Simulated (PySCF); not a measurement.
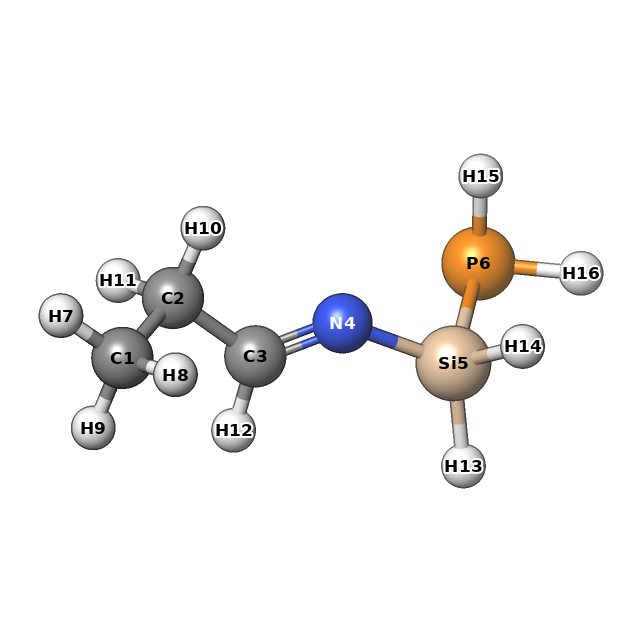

The computed structure is the end point of a GFN2-xTB optimisation. No frequency run is at hand to confirm it as a minimum. Electric field gradients from the ground-state density, B3LYP/pcJ-1 (PySCF 2.14.0), non-relativistic apart from any core potentials.

Give the largest field-gradient component, the quadrupole coupling constant and the asymmetry for 14N at N4 (Q = 20.44 mb), 2H at H7 (Q = 2.86 mb), 2H at H8 (Q = 2.86 mb).

```csv
atom,V_zz (a.u.),e²qQ/h (MHz),η
N4,−0.959,−4.60,0.65
H7,0.305,0.205,0.02
H8,0.302,0.203,0.03
```

The geometry is semi-empirical. Around P, Si such bond lengths and angles can be off by a tenth of an ångström or more and by several degrees, and values that hang on the shape move with them.

The B3LYP/pcJ-1 indirect spin-spin coupling run behind this (16 atoms in its input) took 1.8 min of wall time on one thread of Arm Neoverse V1, with a peak memory of 1.1 GiB. The host was shared, so the time is rough.
